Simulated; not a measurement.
# Deformation potentials of SnSe2 (P-3m1) by GW

Wanted: gap changes of SnSe2 (P-3m1) under several strains (per length; ions relaxed at each).

Program: an electronic-structure code. Level of theory: a semilocal functional, HSE06 and G0W0, plane waves, PAW. Results are calculated unless marked as measured.

### Step 1. The starting structure

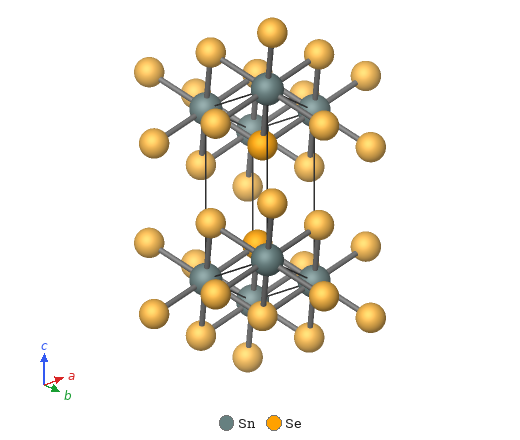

The starting structure, seen from a free direction (tin teal, selenium orange). Some periodic images of atoms are drawn too.

The start is a cell from the Crystallography Open Database.

### Step 2. Unstrained: relaxing the ions

Gaps follow bond lengths, so the structure is brought to rest first.

This step: DFT, PBE, plane waves, PAW; PAW set soft_1.

File input.yaml:

```yaml
crystal:
  lattice:
    - [3.811, 0.0, 0.0]
    - [-1.9055, 3.3004228138, 0.0]
    - [0.0, 0.0, 6.136]
  atoms:
    - { symbol: Sn, position: [0.0, 0.0, 0.0] }
    - { symbol: Se, position: [0.3333333333, 0.6666666667, 0.249] }
    - { symbol: Se, position: [0.6666666667, 0.3333333333, 0.751] }
kpoints:
  mp_grid: { grid: [6, 6, 4] }
hamiltonian:
  xc: pbe
  pseudopotentials: { kind: paw, paw: { folder: soft_1 } }
scf:
  occupations: { method: fermi_dirac, width: 0.02 }
relax:
  f_tol: 0.02
  max_steps: 60
```

On the command line:

```sh
dft run input.yaml --threads 3 --pin off --max-ram 92160MiB --backend cuda --events-out ev --progress --plain --runs-dir out --devices 1 --max-vram 13GiB
```

Numbers of over 12 decimals in the logs are rounded to 6 here.

Log:

```text
GPUs: using 1 of 1 available (devices: 1).
Engine: dft, x86_64-unknown-linux-gnu
Pseudopotentials: kind: paw
Pseudopotential: Sn, paw, valence charge 14, recommended cutoff 420 eV (normal), soft_1/Sn.paw
Pseudopotential: Se, paw, valence charge 16, recommended cutoff 420 eV (normal), soft_1/Se.paw
Functional definition: PBE
  parameter kappa = 0.804
  parameter beta = 0.066725
  exchange = pbe_x(kappa = kappa, mu = beta*pi^2/3)
  correlation = pbe_c(beta = beta)
device memory: the entry about to start is reckoned to put 0.9 GiB on a device that reports 31.4 GiB free (of which the cap on the GPU budget leaves the run 13.0 GiB)
GPU FFT provider: cuFFT
GPU libraries: cuBLAS 13.8.2, cuFFT 12.4.0, cuSOLVER 12.3.4
Crystal: 3 atoms, lattice volume = 77.178 Å³
Basis set: ecut = 420 eV, 1485 PW (Γ), exchange–correlation on 54×54×90 points (8 copies of the dense FFT grid, shifted against one another)
Bands: 28, of which v1, the nominal top of the filled ones, is band 23 counted from 1 (22 counted from 0)
Symmetry: 12 space group operations
Space group: P-3m1 (ITA 164), of the structure as read, at distance tolerance 4.3e-5 Å
k-points: 24 of 144
Non-local potential: Sn, projectors of the file, l = 0: 2, l = 1: 2, l = 2: 2, l = 3: 1
Non-local potential: Se, projectors of the file, l = 0: 2, l = 1: 2, l = 2: 3, l = 3: 1
PAW form: soft (Blöchl's): semilocal exchange-correlation on the pseudo side does not see the compensation charge
PAW one-centre angular grid: Sn, 590 points (default); XC on 64 Gauss nodes
PAW one-centre angular grid: Se, 590 points (default); XC on 64 Gauss nodes
Initial density: superposition of atomic densities (chi_scale 0.1, normalization cell, long waves kept (reshape's long-wave potential 0.09 eV rms))
Initial wavefunctions: pseudopotential atomic-orbital guess
GPU buffer pool allocated for 32805 grid points (all kernels)
GPU transforms: local potential and band sums: pruned to the plane-wave sphere, on 25×25×45
Functional: x = pbe(κ = 0.804, μ = 0.219515), c = pbe(β = 0.066725)
SCF iter   1: F=—  HF=-16963.715108 eV  |F-HF|=—  |Δ(HF+E_count)|=         —  Δρ=3.27e-2  dr2=1.43e0  ethr=3.10e-3  ⟨swp⟩=7.3  Hψ=3171  notcnv=0
preconditioner: auto → Resta (q_TF=auto, 2.503 Å⁻¹)  ε∞=3.8  [insulator: Δε(μ)=0.618 eV  Ē_g=10.037 eV  σ=0.020 eV  W_gap=1.00  n_scr=22 (ndim 8)  ℏωp=16.9 eV  f_vac=0.045  D(μ)=0.00/eV (n_scr^D=0)  ε∞_Penn≈3.8]
SCF iter   2: F=—  HF=-16963.409602 eV  |F-HF|=—  |Δ(HF+E_count)|=   3.06e-1  Δρ=1.68e-2  dr2=2.36e-1  ethr=3.10e-3  ⟨swp⟩=2.3  Hψ=1001  notcnv=0
SCF iter   3: F=—  HF=-16963.360132 eV  |F-HF|=—  |Δ(HF+E_count)|=   4.95e-2  Δρ=4.76e-3  dr2=1.48e-2  ethr=5.14e-4  ⟨swp⟩=2.3  Hψ=896  notcnv=0
SCF iter   4: F=—  HF=-16963.360989 eV  |F-HF|=—  |Δ(HF+E_count)|=   8.56e-4  Δρ=9.91e-4  dr2=1.13e-3  ethr=3.21e-5  ⟨swp⟩=2.1  Hψ=1324  notcnv=0
SCF iter   5: F=—  HF=-16963.361285 eV  |F-HF|=—  |Δ(HF+E_count)|=   2.96e-4  Δρ=4.90e-4  dr2=1.82e-4  ethr=2.45e-6  ⟨swp⟩=2.0  Hψ=1344  notcnv=0
SCF iter   6: F=—  HF=-16963.361582 eV  |F-HF|=—  |Δ(HF+E_count)|=   2.97e-4  Δρ=1.30e-4  dr2=1.63e-5  ethr=3.95e-7  ⟨swp⟩=2.0  Hψ=1311  notcnv=0
SCF iter   7: F=-16963.361616 eV  HF=-16963.361613 eV  |F-HF|=3.72e-6  |Δ(HF+E_count)|=   3.04e-5  Δρ=3.97e-5  dr2=1.11e-6  ethr=2.17e-8  ⟨swp⟩=5.0  Hψ=2466  notcnv=0
SCF 1 converged in 7 iterations: F = -16963.361616 eV  dr2 = 1.11e-6
[...]
relax step   1: F+E_penalty+E_count = -16963.36161626 eV  Δ(F+E_penalty+E_count) = +0.000e0 eV  max|allowed force component| = 7.784e-1 eV/Å  Δτ_max = 0.0000 Å  (7 SCF iters, dr2 threshold 1.00e-5 eV, accepted)
[...]
relax step   2: F+E_penalty+E_count = -16963.29002638 eV  Δ(F+E_penalty+E_count) = +7.159e-2 eV  max|allowed force component| = 1.022e0 eV/Å  Δτ_max = 0.1950 Å  (6 SCF iters, dr2 threshold 3.79e-5 eV, rejected (line search))
[...]
relax step   5: F+E_penalty+E_count = -16963.41906244 eV  Δ(F+E_penalty+E_count) = -3.199e-7 eV  max|allowed force component| = 1.167e-2 eV/Å  Δτ_max = 0.0000 Å  (3 SCF iters, accepted)
SCF converged after 3 iterations
Free energy (F): -16963.419062 eV
Harris-Foulkes:  -16963.419062 eV  (|F-HF|=2.00e-8)
Internal energy: -16963.419062 eV  (E = F + TS)
E sigma→0 (E₀):  -16963.419062 eV
Fermi energy:    8.250490 eV
--- Per-component energies (eV) ---
  E_band       = -866.890744
  E_kinetic    = 390.071840
  E_local      = -6546.990734  (includes V_loc(G=0)·N_el)
  E_nonlocal   = -563.580101
  E_hartree    = 3408.576268
  E_xc         = -295.618727
  E_vxc        = -260.578270  (∫ρ·V_xc dr)
  E_paw        = -8631.688840  (= ΣΔE_a)
  E_vpaw       = -702.966699  (= ΣTr[D̂ρ^β])
  E_aug_tail   = -0.000477  (compensation charges beyond the density's cutoff)
  E_ewald      = -4724.188291
  E_smearing   = -0.000000  (= −TS)
  E_closure    = -0.000000  (closes the sum)
  Σ components = -16963.419062   (vs F -16963.419062, Δ=0.00e0)
--- Forces (eV/Å), atoms counted from 1 ---
  atom   1  Sn    -0.00000000     0.00000000     0.00000000
  atom   2  Se    -0.00000000     0.00000000    -0.01166953
  atom   3  Se     0.00000000    -0.00000000     0.01166953
  max |Σ_I F_I| component: 1.16e-18 eV/Å
--- Relaxed structure (5 steps of the walk, 4 accepted, 0 SCFs on fresh bases) ---
  F+E_penalty+E_count = -16963.41906244 eV   max|allowed force component| = 1.167e-2 eV/Å
  atoms:
    - { symbol: Sn, position: [0, 0, -7.538998157222108e-19] }
    - { symbol: Se, position: [0.333333, 0.666667, 0.261440] }
    - { symbol: Se, position: [0.666667, 0.333333, 0.738560] }
```

It took 5.4 s on 1 × NVIDIA H100 80GB HBM3 (shared by 6 runs) with 3 threads of AMD EPYC 7R13 (Zen 3), shared host; peak memory 0.98 GiB.

Step by step:

```csv
step,energy less that of the first step (eV),largest force component (eV/Å)
1,0.0000,0.7784
2,0.0716,1.0219
3,-0.0554,0.1422
4,-0.0574,0.0113
5,-0.0574,0.0117
```

Relaxation step 2 was tried and not accepted.

Forces are held to the 12 operations that the run works with; a distortion that breaks them can't arise in this run.

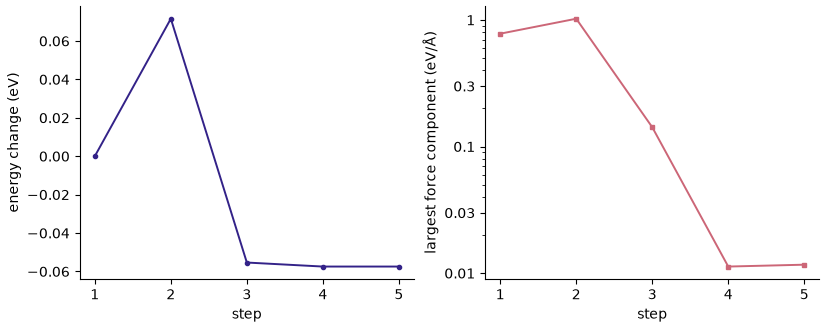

Energy and largest force along the relaxation.

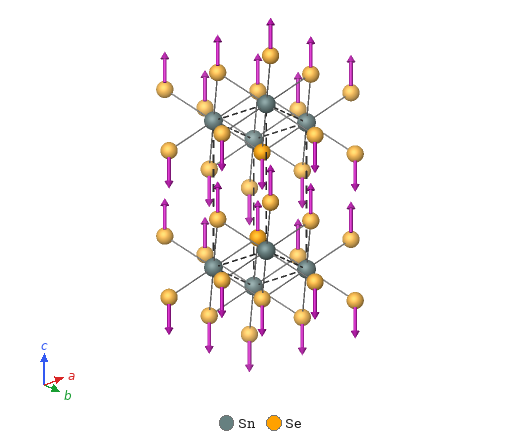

Displacements in the relaxation, exaggerated; the longest in the cell stands for 0.08 Å. Some periodic images of atoms are drawn too.

The atoms that moved most (Å):

```csv
atom,dx,dy,dz,length
Se2,0.000,0.000,0.076,0.076
Se3,0.000,0.000,-0.076,0.076
```

The relaxed structure:

```cif
data_structure
_symmetry_space_group_name_H-M 'P 1'
_symmetry_Int_Tables_number 1
_cell_length_a 3.8110
_cell_length_b 3.8110
_cell_length_c 6.1360
_cell_angle_alpha 90.000
_cell_angle_beta 90.000
_cell_angle_gamma 120.000
_cell_volume 77.18
loop_
_atom_site_label
_atom_site_type_symbol
_atom_site_fract_x
_atom_site_fract_y
_atom_site_fract_z
_atom_site_occupancy
Sn1 Sn 0.00000 0.00000 0.00000 1
Se2 Se 0.33333 0.66667 0.26144 1
Se3 Se 0.66667 0.33333 0.73856 1
```

### Step 3. Unstrained: relaxing the ions

input.yaml, the sections that differ from step 2:

```yaml
crystal:
  lattice:
    - [3.811, 0.0, 0.0]
    - [-1.9055, 3.3004228138, 0.0]
    - [0.0, 0.0, 6.136]
  atoms:
    - { symbol: Sn, position: [0.0, 0.0, 0.0] }
    - { symbol: Se, position: [0.3333333333, 0.6666666667, 0.2614399677] }
    - { symbol: Se, position: [0.6666666667, 0.3333333333, 0.7385600323] }
relax:
  f_tol: 0.01
output:
  write_density: true
  write_potential: true
  elf: true
  volumetric_format: npy
# kpoints, hamiltonian, scf: as in step 2
```

Log:

```text
GPUs: using 1 of 1 available (devices: 1).
[...]
GPU FFT provider: cuFFT
GPU libraries: cuBLAS 13.8.2, cuFFT 12.4.0, cuSOLVER 12.3.4
Crystal: 3 atoms, lattice volume = 77.178 Å³
Basis set: ecut = 420 eV, 1485 PW (Γ), exchange–correlation on 54×54×90 points (8 copies of the dense FFT grid, shifted against one another)
Bands: 28, of which v1, the nominal top of the filled ones, is band 23 counted from 1 (22 counted from 0)
Symmetry: 12 space group operations
[...]
k-points: 24 of 144
[...]
GPU buffer pool allocated for 32805 grid points (all kernels)
[...]
SCF iter   1: F=—  HF=-16963.819673 eV  |F-HF|=—  |Δ(HF+E_count)|=         —  Δρ=3.23e-2  dr2=1.66e0  ethr=3.10e-3  ⟨swp⟩=7.6  Hψ=3263  notcnv=0
[...]
SCF iter   7: F=-16963.419062 eV  HF=-16963.419058 eV  |F-HF|=3.65e-6  |Δ(HF+E_count)|=   3.36e-5  Δρ=4.04e-5  dr2=1.21e-6  ethr=5.43e-9  ⟨swp⟩=10.1  Hψ=5705  notcnv=0
SCF 1 converged in 7 iterations: F = -16963.419062 eV  dr2 = 1.21e-6
[...]
relax step   1: F+E_penalty+E_count = -16963.41906174 eV  Δ(F+E_penalty+E_count) = +0.000e0 eV  max|allowed force component| = 1.216e-2 eV/Å  Δτ_max = 0.0000 Å  (7 SCF iters, dr2 threshold 2.50e-6 eV, accepted)
[...]
relax step   2: F+E_penalty+E_count = -16963.41900305 eV  Δ(F+E_penalty+E_count) = +5.869e-5 eV  max|allowed force component| = 2.683e-2 eV/Å  Δτ_max = 0.0039 Å  (5 SCF iters, rejected (line search))
[...]
relax step   5: F+E_penalty+E_count = -16963.41907653 eV  Δ(F+E_penalty+E_count) = -1.408e-5 eV  max|allowed force component| = 1.695e-4 eV/Å  Δτ_max = 0.0012 Å  (4 SCF iters, accepted)
[...]
NSCF: frozen V_eff on 24 k-points, pencils in batches of 32, up to order 112
[...]
SCF converged after 4 iterations
Free energy (F): -16963.419077 eV
[...]
Internal energy: -16963.419077 eV  (E = F + TS)
E sigma→0 (E₀):  -16963.419077 eV
Fermi energy:    8.250533 eV
[...]
--- Forces (eV/Å), atoms counted from 1 ---
  atom   1  Sn     0.00000000    -0.00000000     0.00000000
  atom   2  Se     0.00000000     0.00000000    -0.00016953
  atom   3  Se    -0.00000000    -0.00000000     0.00016953
  max |Σ_I F_I| component: 2.31e-18 eV/Å
--- Band table (eV; the first three rows and the last of 24) ---
  k-point 0: bands = [... 19 lower, 7.4010, 7.6094, 7.6094, 7.7893, 8.8813, 11.0689, 12.6053, 12.6053, ... 1 higher]
  k-point 1: bands = [... 19 lower, 7.3153, 7.3153, 7.7323, 7.7323, 9.8593, 11.0503, 12.4416, 12.4416, ... 1 higher]
  k-point 2: bands = [... 19 lower, 7.2643, 7.2643, 7.8220, 7.8220, 10.4965, 10.9407, 12.2880, 12.2880, ... 1 higher]
  k-point 23: bands = [... 19 lower, 3.7743, 4.2244, 7.5321, 7.5321, 10.1938, 12.2263, 12.2263, 13.7684, ... 1 higher]
--- Relaxed structure (5 steps of the walk, 3 accepted, 0 SCFs on fresh bases) ---
  F+E_penalty+E_count = -16963.41907653 eV   max|allowed force component| = 1.695e-4 eV/Å
  atoms:
    - { symbol: Sn, position: [0, 0, 0.0] }
    - { symbol: Se, position: [0.333333, 0.666667, 0.261246] }
    - { symbol: Se, position: [0.666667, 0.333333, 0.738754] }
```

Elapsed: 11 s, on 1 × NVIDIA H100 80GB HBM3 (shared by 6 runs) with 3 threads; peak memory 0.99 GiB.

Hardly anything moved in the relaxation; the energy changed by under 0.2 meV an atom.

### Step 4. Unstrained: PBE

File input.yaml:

```yaml
crystal:
  lattice:
    - [3.811, 0.0, 0.0]
    - [-1.9055, 3.3004228138, 0.0]
    - [0.0, 0.0, 6.136]
  atoms:
    - { symbol: Sn, position: [0.0, 0.0, 0.0] }
    - { symbol: Se, position: [0.3333333333, 0.6666666667, 0.2612456939] }
    - { symbol: Se, position: [0.6666666667, 0.3333333333, 0.7387543061] }
kpoints:
  mp_grid: { grid: [12, 12, 4] }
  band_path:
    path:
      - [0.0, 0.0, 0.0]
      - [0.5, 0.0, 0.0]
      - [0.33333333, 0.33333333, 0.0]
      - [0.0, 0.0, 0.5]
      - [0.5, 0.0, 0.5]
      - [0.33333333, 0.33333333, 0.5]
      - [0.0833333333, 0.0833333333, 0.0]
      - [0.5, 0.0, 0.35]
    npoints: 1
hamiltonian:
  xc: pbe
  pseudopotentials: { kind: paw, paw: { folder: soft_1 } }
scf:
  occupations: { method: fermi_dirac, width: 0.02 }
  n_extra_bands: 5
output:
  eigenvalues: true
  forces: true
  stress: true
```

Log:

```text
[...]
GPUs: using 1 of 1 available (devices: 1).
[...]
GPU FFT provider: cuFFT
GPU libraries: cuBLAS 13.8.2, cuFFT 12.4.0, cuSOLVER 12.3.4
Crystal: 3 atoms, lattice volume = 77.178 Å³
Basis set: ecut = 420 eV, 1485 PW (Γ), exchange–correlation on 54×54×90 points (8 copies of the dense FFT grid, shifted against one another)
Bands: 28, of which v1, the nominal top of the filled ones, is band 23 counted from 1 (22 counted from 0)
Symmetry: 12 space group operations
[...]
k-points: 69 of 576
[...]
GPU buffer pool allocated for 32805 grid points (all kernels)
[...]
SCF iter   1: F=—  HF=-16963.833656 eV  |F-HF|=—  |Δ(HF+E_count)|=         —  Δρ=3.23e-2  dr2=1.66e0  ethr=3.10e-3  ⟨swp⟩=7.7  Hψ=9238  notcnv=0
[...]
SCF iter   8: F=-16963.431807 eV  HF=-16963.431807 eV  |F-HF|=1.96e-7  |Δ(HF+E_count)|=   4.14e-6  Δρ=7.86e-6  dr2=9.66e-8  ethr=2.17e-10  ⟨swp⟩=6.4  Hψ=9712  notcnv=0
SCF 1 converged in 8 iterations: F = -16963.431807 eV  dr2 = 9.66e-8
[...]
NSCF: frozen V_eff on 8 k-points
SCF converged after 8 iterations
Free energy (F): -16963.431807 eV
[...]
Internal energy: -16963.431807 eV  (E = F + TS)
E sigma→0 (E₀):  -16963.431807 eV
Fermi energy:    8.270131 eV
[...]
--- Forces (eV/Å), atoms counted from 1 ---
  atom   1  Sn     0.00000000    -0.00000000     0.00000000
  atom   2  Se     0.00000000     0.00000000     0.01721783
  atom   3  Se     0.00000000    -0.00000000    -0.01721783
  max |Σ_I F_I| component: 1.16e-18 eV/Å
--- Stress (GPa, compression-positive) ---
        3.015018      -0.000000      -0.000000
        0.000000       3.015018       0.000000
       -0.000000       0.000000       2.098123
  P = ⅓ Tr σ = 2.7094 GPa (27.094 kbar)
--- Band table (eV; the first three rows and the last of 69) ---
  k-point 0: bands = [... 19 lower, 7.3971, 7.6051, 7.6051, 7.7863, 8.8788, 11.0668, 12.6040, 12.6040, ... 1 higher]
  k-point 1: bands = [... 19 lower, 7.3115, 7.3115, 7.7280, 7.7280, 9.8568, 11.0483, 12.4405, 12.4405, ... 1 higher]
  k-point 2: bands = [... 19 lower, 7.2605, 7.2605, 7.8176, 7.8176, 10.4940, 10.9388, 12.2870, 12.2870, ... 1 higher]
  k-point 68: bands = [... 19 lower, 3.7717, 4.2217, 7.5284, 7.5284, 10.1908, 12.2247, 12.2247, 13.7676, ... 1 higher]
```

It took 4.5 s on 1 × NVIDIA H100 80GB HBM3 (shared by 6 runs) with 3 threads; peak memory 0.94 GiB; 7.9 s of CPU time.

The column dr2 measures how far the density is from self-consistency, as an energy; F and HF (Harris–Foulkes) agree once it is small.

Numbers from this step:

```
pressure             : 2.709 GPa
gap                  : 0.5330 eV
valence top at       : k = (0.083, 0.083, 0.000)
conduction bottom at : k = (0.500, 0.000, 0.350)
least direct gap     : 1.093 eV
```

The gap is indirect, with the least direct gap 0.56 eV higher.

### Step 5. Unstrained: G0W0

Now the one-shot GW correction: screening in the RPA, then the self-energy of the levels asked for. This step takes PAW set soft_1 files.

This step: G0W0 on PBE, plane waves, PAW; PAW set soft_1.

input.yaml, the sections that differ from step 4:

```yaml
kpoints:
  mp_grid: { grid: [6, 6, 4] }
scf:
  occupations: { method: fixed }
gw:
  n_empty_bands: 290
  ecut_chi: 140
  qp_bands: [v2, c2]
  qp_kpoints: band_edges
  screening: { model: contour_deformation }
# crystal, hamiltonian: as in step 4
# output: removed
```

Log:

```text
GPUs: using 1 of 1 available (devices: 1).
[...]
GPU FFT provider: cuFFT
GPU libraries: cuBLAS 13.8.2, cuFFT 12.4.0, cuSOLVER 12.3.4
Crystal: 3 atoms, lattice volume = 77.178 Å³
Basis set: ecut = 420 eV, 1485 PW (Γ)
Bands: 28, of which v1, the nominal top of the filled ones, is band 23 counted from 1 (22 counted from 0)
Symmetry: 12 space group operations
[...]
k-points: 24 of 144
[...]
GPU buffer pool allocated for 32805 grid points (all kernels)
[...]
SCF iter   1: F=—  HF=-16963.818999 eV  |F-HF|=—  |Δ(HF+E_count)|=         —  Δρ=3.23e-2  dr2=1.66e0  ethr=3.10e-3  ⟨swp⟩=5.0  Hψ=2556  notcnv=0  defer=67
[...]
SCF iter   8: F=-16963.419082 eV  HF=-16963.419082 eV  |F-HF|=1.92e-7  |Δ(HF+E_count)|=   4.26e-6  Δρ=7.67e-6  dr2=9.07e-8  ethr=2.17e-10  ⟨swp⟩=7.5  Hψ=2948  notcnv=0
SCF 1 converged in 8 iterations: F = -16963.419082 eV  dr2 = 9.07e-8
[...]
0    22      7.6094   -17.4944     1.5931   -15.4227  0.7214     7.1217     7.1308  root
     0    23      7.7893   -17.6666     1.5988   -15.5503  0.7304     7.2629     7.2720  root
     0    24      8.8812   -11.9344    -3.2065   -15.2102  0.7698     8.9505     8.9504  root
     0    25     11.0689    -8.1317    -4.1037   -12.2767  0.7749    11.1102    11.1102  root
     1    22      7.7323   -17.5269     1.5096   -15.5344  0.7260     7.2411     7.2495  root
     1    23      7.7323   -17.5269     1.5096   -15.5344  0.7260     7.2411     7.2495  root
     1    24      9.8592   -12.3037    -3.3684   -15.7340  0.7539     9.9211     9.9210  root
     1    25     11.0503    -8.4203    -4.1221   -12.5965  0.7731    11.1045    11.1044  root
[...]
23    22      7.5321   -17.3952     1.6777   -15.2005  0.7218     7.0038     7.0150  root
    23    23      7.5321   -17.3952     1.6777   -15.2005  0.7218     7.0038     7.0150  root
    23    24     10.1938   -11.9101    -3.8804   -15.8871  0.7150    10.2911    10.2904  root
    23    25     12.2263    -7.9710    -4.2670   -12.2818  0.7707    12.2701    12.2701  root
[key lines of the parts left out:]
SCF converged after 8 iterations
Free energy (F): -16963.419082 eV
Fermi energy:    7.887224 eV
```

Wall time 39 s (1 × NVIDIA H100 80GB HBM3 (shared by 6 runs) with 3 threads); peak memory 1.6 GiB.

This step gave:

| Quantity | Value |
| --- | --- |
| bands summed | 313 |
| RPA ε∞ on this mesh (eigenvalues) | 10.97, 14.36, 14.36 |
| plane waves in the screening matrix | 287 |
| q-points in the mesh | 144 |
| G0W0 gap on the mesh | 1.173 eV |
| k of the valence top | 0, 0.1667, -0.25 |
| k of the conduction bottom | 0, -0.5, -0.5 |
| starting gap on the mesh | 0.7067 eV |
| Z at the valence top | 0.7290 |
| Z at the conduction bottom | 0.7526 |
| least direct G0W0 gap on the computed points | 1.678 eV |

The gap on the mesh goes from 0.71 eV to 1.17 eV, a correction of +0.47 eV. Between the two edge states, bare exchange in place of the xc potential would open the gap by 4.81 eV, and correlation takes back 4.35 eV. The start differs from the 0.53 eV found before because this mesh misses an edge.

(Part 1 of 4 ends here.)

[Paths, hosts, dates, memory and timing lines, banners, echoed tables and standing remarks are left out of the program output.]

[Logs are printed without paths, hosts, clocks, repeated set-up lines and the standing remarks that a program may print on its own settings, such as how far it seeks lower states.]

[Runs of the session that timed out or met a known fault of the program may be left out.]

[Cells called generated may have been cut or substituted from an entry of the Crystallography Open Database or the Materials Project.]

[Hosts, paths, dates, database ids (printed as entryN), source tags and the programs' standing remarks are cut or masked in the printed files.]
